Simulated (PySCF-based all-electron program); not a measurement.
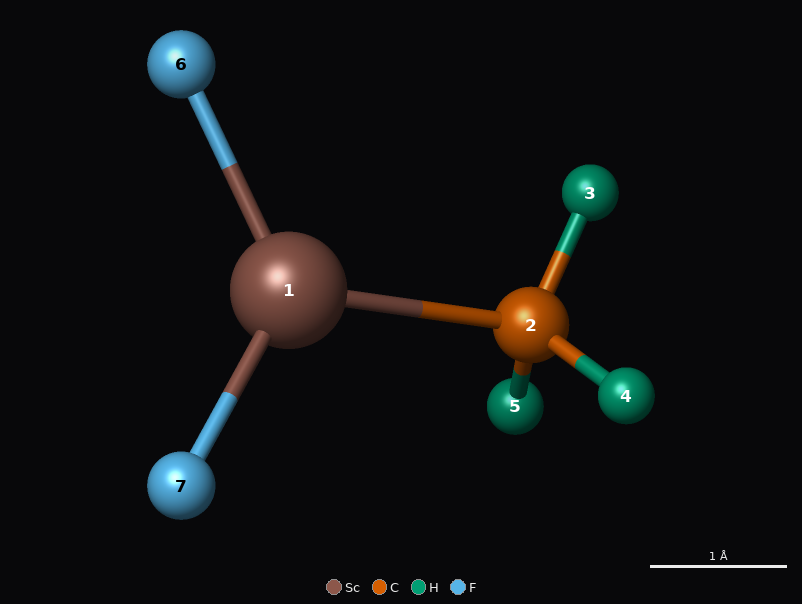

Simulated data, not a measurement (program: PySCF-based all-electron program).

The atoms are numbered. Charge 0, singlet. Geometry: a fixed input geometry, not necessarily a minimum.

List the bonds and their lengths.

| bond | length (Å) |
| --- | --- |
| Sc1–C2 | 2.016 |
| Sc1–F6 | 1.840 |
| Sc1–F7 | 1.840 |
| C2–H3 | 1.100 |
| C2–H4 | 1.100 |
| C2–H5 | 1.100 |
